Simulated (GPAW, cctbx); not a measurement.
# Where the spherical-atom model fails for IrO₂

IrO₂ (space group P4₂/mnm, No. 136), a = 4.523 Å and c = 3.177 Å. X-ray intensities were simulated from a PBE density from GPAW (a 550 eV cutoff and 4 × 4 × 6 k-points), with known thermal motion and noise (60,000 counts for the strongest reflection, and 0.5 % on top), and then refined in cctbx with spherical atoms, as is usual. The goodness of fit tells how far the misfit exceeds the noise, for three ranges of the data; d is the spacing of the reflecting planes.

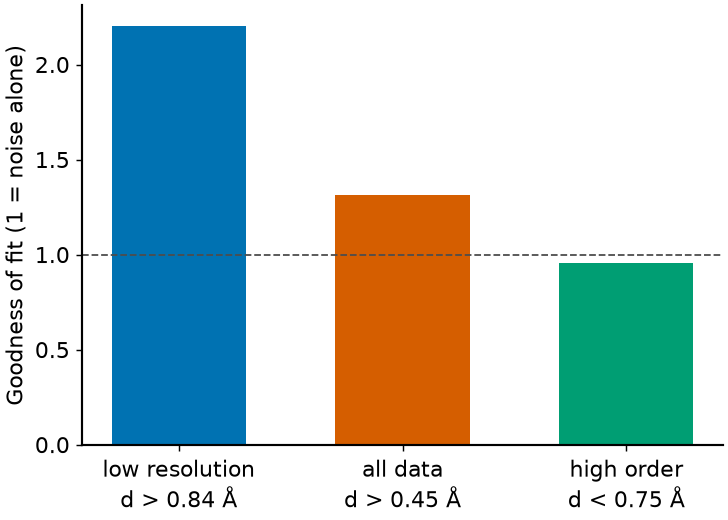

With the low-resolution data alone the goodness of fit is 2.2, with the high-order data 1.0. Electrons moved by bonding scatter mostly to low angles, and spherical atoms can't follow them there. In all three fits the displacement parameters stay within 5 % or three standard uncertainties of the true ones.

| data | unique reflections | goodness of fit | R1 (%) |
| --- | --- | --- | --- |
| low resolution | 42 | 2.20 | 0.30 |
| all data | 230 | 1.31 | 0.30 |
| high order | 174 | 0.96 | 0.29 |

What the underlying runs cost (IrO2), on shared hosts:

| program | run | level | atoms | k-mesh | cutoff | hardware | runs | wall time |
| --- | --- | --- | --- | --- | --- | --- | --- | --- |
| GPAW | SCF and density | PBE | 6 | 6×4×4 | 550 eV | 4 MPI ranks of Arm Neoverse N1 | 1 | 27 s |
| cctbx | simulated reflections | – | – | – | – | 1 thread of Arm Neoverse N1 | 1 | 0.44 s |
| cctbx | refinement | – | – | – | – | 1 thread of Arm Neoverse N1 | 3 | 0.57 to 0.61 s each |

Each time is that of one step. Some steps read the files of earlier runs, which need not all be listed here.
